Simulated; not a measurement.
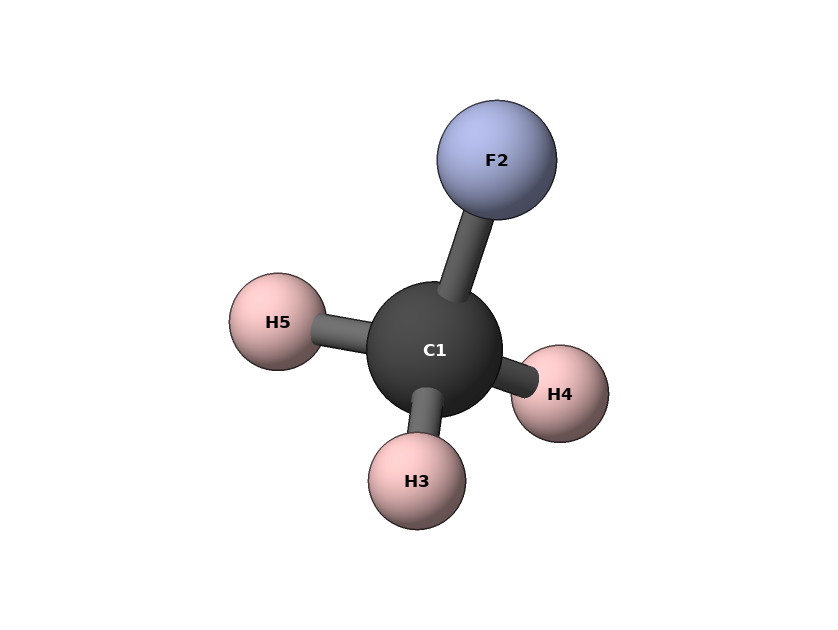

The questions are on Mulliken charges. Computed geometry: PBE0-D4/def2-TZVP optimisation. No frequency run is at hand to confirm it as a minimum. Method: RKS PBE0-D4/def2-TZVP.

List the Mulliken charges.

| atom | value (e) |
| --- | --- |
| C1 | −0.12 |
| F2 | −0.24 |
| H3 | 0.12 |
| H4 | 0.12 |
| H5 | 0.12 |

Mulliken values depend strongly on the basis set and can even reverse the polarity of a bond.

The PBE0-D4/def2-TZVP relaxation behind this (5 atoms in its input) took 17 s (wall time) on one NVIDIA H100 GPU, with 4 threads (processor not recorded). The GPU was shared with other jobs. The program was a development build.
